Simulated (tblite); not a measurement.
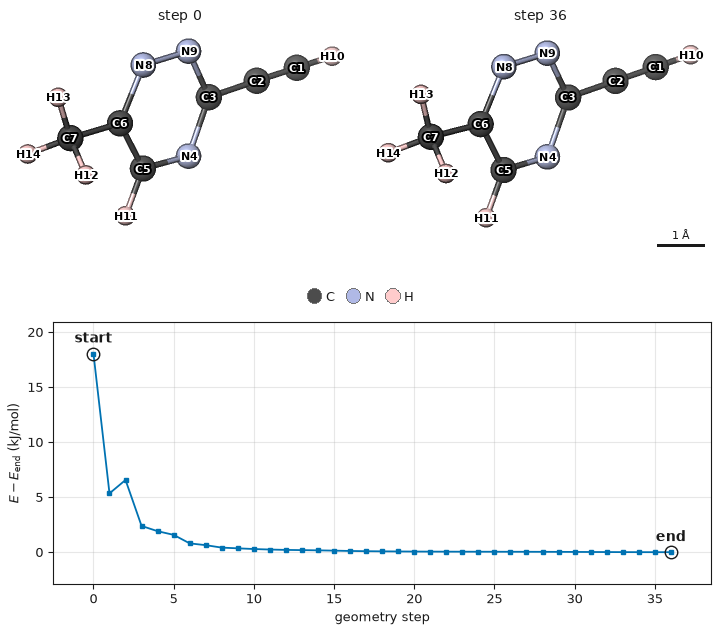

First and last geometry of a relaxation of C6H5N3, with the history of the run. A ball-and-stick model, seen from a free direction.

The calculation used tblite, GFN2-xTB geometry optimisation, gas phase. 

What do the curves and the structures tell?

Answer. It converged. After 36 geometry steps the energy has fallen by 18.1 kJ/mol. H13 moves most after the best rigid fit: 0.097 Å. By element the largest moves are H 0.097 Å, N 0.053 Å, C 0.046 Å. Near-neighbour distances that change, for instance: N8–N9 1.358 → 1.297 Å, N4–C5 1.357 → 1.311 Å, C3–N9 1.354 → 1.328 Å, C6–N8 1.343 → 1.327 Å. Among the angles between lasting bonds that change: C6–C7–H13 111.6° → 109.5°.

| step | E − E(0), kJ/mol |
| --- | --- |
| 0 | 0.00 |
| 1 | -12.71 |
| 2 | -11.49 |
| 3 | -15.67 |
| 4 | -16.15 |
| 5 | -16.48 |
| 6 | -17.25 |
| 7 | -17.42 |
| 8 | -17.64 |
| 9 | -17.70 |
| 10 | -17.77 |
| 11 | -17.81 |
| 13 | -17.87 |
| 14 | -17.89 |
| 15 | -17.91 |
| 17 | -17.96 |
| 18 | -17.98 |
| 20 | -18.00 |
| 21 | -18.00 |
| 22 | -18.01 |
| 24 | -18.01 |
| 25 | -18.01 |
| 26 | -18.02 |
| 28 | -18.02 |
| 29 | -18.03 |
| 31 | -18.04 |
| 32 | -18.04 |
| 33 | -18.05 |
| 35 | -18.05 |
| 36 | -18.05 |
